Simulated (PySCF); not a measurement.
## C2H7BCl2Si: one change and its effect

System: C2H7BCl2Si, SMILES CC[SiH2]B(Cl)Cl.
Method of run 1: GIAO PBE0/6-31G NMR shielding, non-relativistic, gas phase (PySCF 2.14.0).

The geometry comes from this level: PBE0-D3(BJ)/def2-SVP. Text and figures count atoms from 1; the logs count them from 0 in places.

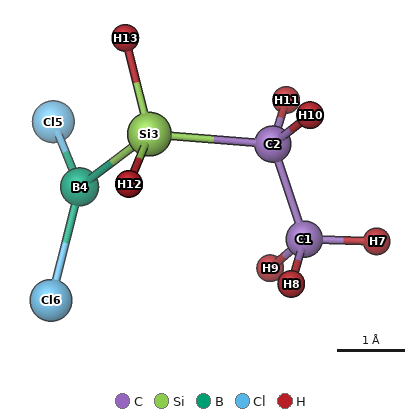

**Figure 1.** The input geometry (ball-and-stick view, seen at a tilt; atoms are numbered from 1 in the order of the input).

**The input, run 1**
```
{"job": {"kind": "nmr", "xc": "PBE0", "basis": "6-31G", "pop": true}, "charge": 0, "multiplicity": 1}
C     -0.831274     0.564004    -1.078049
C     -0.236340    -0.659318    -0.387280
Si     1.333137    -0.307858     0.617693
B      2.694377     0.523975    -0.626178
Cl     3.736858    -0.483106    -1.609149
Cl     2.783231     2.259307    -0.850582
H     -1.754804     0.311645    -1.622516
H     -1.082260     1.356589    -0.355284
H     -0.132477     1.004314    -1.806872
H     -0.970017    -1.112441     0.301463
H      0.011768    -1.443462    -1.123017
H      1.022891     0.630421     1.743063
H      1.864558    -1.586086     1.187108
```

The first line tells a small driver script what to run in PySCF; the rest is the geometry in Å.

Launched with:
```bash
OMP_NUM_THREADS=1 python <driver script> task.json out
```

Hardware: 1 CPU thread, shared host.

**Output (run 1)**
```
coarse grid: 12472 points
cycle   1  E = -1314.5494474587  dE =  4.489e-01  |g| = 4.026e-01  |ddm| = 3.246e+00
cycle   2  E = -1314.5145498124  dE =  3.490e-02  |g| = 5.348e-01  |ddm| = 1.176e+00
cycle   3  E = -1314.6009995326  dE = -8.645e-02  |g| = 2.945e-02  |ddm| = 6.712e-01
cycle   4  E = -1314.6012211849  dE = -2.217e-04  |g| = 1.645e-02  |ddm| = 6.114e-02
cycle   5  E = -1314.6013025935  dE = -8.141e-05  |g| = 2.696e-03  |ddm| = 2.232e-02
cycle   6  E = -1314.6013049185  dE = -2.325e-06  |g| = 5.962e-04  |ddm| = 4.952e-03
final grid: 106648 points
cycle   7  E = -1314.5399718355  dE = -7.685e-06  |g| = 6.030e-03  |ddm| = 1.584e-02
cycle   8  E = -1314.5399673836  dE =  4.452e-06  |g| = 7.267e-03  |ddm| = 1.377e-02
cycle   9  E = -1314.5399823432  dE = -1.496e-05  |g| = 3.874e-04  |ddm| = 7.634e-03
cycle  10  E = -1314.5399823908  dE = -4.768e-08  |g| = 6.408e-05  |ddm| = 6.567e-04
cycle  11  E = -1314.5399823919  dE = -1.033e-09  |g| = 2.657e-05  |ddm| = 9.682e-05
cycle  12  E = -1314.5399823920  dE = -1.819e-10  |g| = 4.021e-06  |ddm| = 2.892e-05
converged SCF energy = -1314.5399823920

GIAO shielding tensors (ppm)
atom      isotropic    diamagn.    paramagn.     s11        s22        s33       span
  0 C      186.144     244.920     -58.776    178.829    180.809    198.792     19.963
  1 C      195.649     247.199     -51.549    189.457    193.998    203.493     14.036
  2 Si     478.599     881.468    -402.869    466.412    475.723    493.663     27.251
  3 B       31.793     202.132    -170.339    -42.651     36.552    101.478    144.130
  4 Cl     567.845    1145.254    -577.409    167.321    625.392    910.821    743.499
  5 Cl     551.858    1146.016    -594.158    131.271    617.040    907.264    775.993
  6 H       31.169      29.231       1.938     25.750     28.508     39.248     13.498
  7 H       31.356      29.263       2.093     27.302     29.355     37.410     10.108
  8 H       31.735      29.853       1.882     26.546     31.983     36.675     10.129
  9 H       31.656      29.905       1.751     25.959     29.414     39.594     13.635
 10 H       31.709      30.120       1.590     26.691     29.915     38.522     11.831
 11 H       28.932      29.036      -0.104     25.893     27.142     33.761      7.868
 12 H       28.862      29.196      -0.334     25.440     26.984     34.163      8.723
```

For run 2 the input was changed thus:
```diff
-"basis": "6-31G"
+"basis": "STO-3G"
```

Predict how the results change.

The total energy of run 2 is 9036.4 kcal/mol higher, which measures the change of settings and not a stability. The HOMO goes from −8.13 to −6.41 eV. The LUMO goes from −2.09 to 0.45 eV. The dipole moment goes from 1.63 to 1.72 D. Of all shieldings, the largest change is that of Cl6, by +316.8 ppm. The SCF takes 11 iterations against 12. The basis functions go from 80 to 49.

**Output (run 2)**
```
coarse grid: 12472 points
cycle   1  E = -1300.1337688155  dE = -4.019e-01  |g| = 3.868e-01  |ddm| = 4.216e+00
cycle   2  E = -1300.1050548246  dE =  2.871e-02  |g| = 5.086e-01  |ddm| = 1.418e+00
cycle   3  E = -1300.1973165187  dE = -9.226e-02  |g| = 3.083e-02  |ddm| = 7.747e-01
cycle   4  E = -1300.1976119546  dE = -2.954e-04  |g| = 1.094e-02  |ddm| = 6.127e-02
cycle   5  E = -1300.1976511388  dE = -3.918e-05  |g| = 1.763e-03  |ddm| = 1.767e-02
cycle   6  E = -1300.1976522132  dE = -1.074e-06  |g| = 4.311e-04  |ddm| = 3.300e-03
final grid: 106648 points
cycle   7  E = -1300.1395571130  dE = -3.556e-06  |g| = 3.922e-03  |ddm| = 1.306e-02
cycle   8  E = -1300.1395571295  dE = -1.657e-08  |g| = 3.919e-03  |ddm| = 1.153e-02
cycle   9  E = -1300.1395624221  dE = -5.293e-06  |g| = 2.634e-04  |ddm| = 5.919e-03
cycle  10  E = -1300.1395624477  dE = -2.563e-08  |g| = 3.292e-05  |ddm| = 4.428e-04
cycle  11  E = -1300.1395624481  dE = -3.438e-10  |g| = 1.324e-05  |ddm| = 6.659e-05
converged SCF energy = -1300.1395624481

GIAO shielding tensors (ppm)
atom      isotropic    diamagn.    paramagn.     s11        s22        s33       span
  0 C      214.904     244.700     -29.796    206.537    210.710    227.466     20.929
  1 C      225.926     245.475     -19.549    217.492    222.760    237.525     20.034
  2 Si     580.751     870.459    -289.708    557.740    568.904    615.607     57.867
  3 B       40.721     202.012    -161.291    -43.429     51.296    114.296    157.725
  4 Cl     870.513    1126.974    -256.462    631.441    797.401   1182.696    551.254
  5 Cl     868.685    1127.976    -259.290    625.746    798.016   1182.294    556.548
  6 H       31.796      29.972       1.824     26.284     28.055     41.048     14.765
  7 H       31.934      31.869       0.066     27.274     29.480     39.048     11.774
  8 H       32.477      31.858       0.620     26.797     32.047     38.587     11.790
  9 H       32.252      31.804       0.448     26.193     29.074     41.489     15.296
 10 H       32.303      31.463       0.840     26.589     29.924     40.395     13.806
 11 H       30.469      32.068      -1.600     26.981     28.067     36.358      9.377
 12 H       30.438      30.719      -0.281     26.402     28.163     36.749     10.347
```

**The two runs side by side**

| quantity | run 1 | run 2 |
| --- | --- | --- |
| outcome | converged | converged |
| total energy (hartree) | −1314.539982 | −1300.139562 |
| HOMO (eV) | −8.13 | −6.41 |
| LUMO (eV) | −2.09 | 0.45 |
| dipole moment (D) | 1.63 | 1.72 |
| shielding of C1 (ppm) | 186.1 | 214.9 |
| shielding of C2 (ppm) | 195.6 | 225.9 |
| shielding of Si3 (ppm) | 478.6 | 580.8 |
| shielding of B4 (ppm) | 31.8 | 40.7 |
| shielding of Cl5 (ppm) | 567.8 | 870.5 |
| shielding of Cl6 (ppm) | 551.9 | 868.7 |
| shielding of H13 (ppm) | 28.9 | 30.4 |
| SCF iterations | 12 | 11 |
| basis functions | 80 | 49 |
| wall time (shared host) | 8.9 s | 4.4 s |

Hardware for the timed runs behind this: one thread of Arm Neoverse V1. The machines were shared with other jobs.
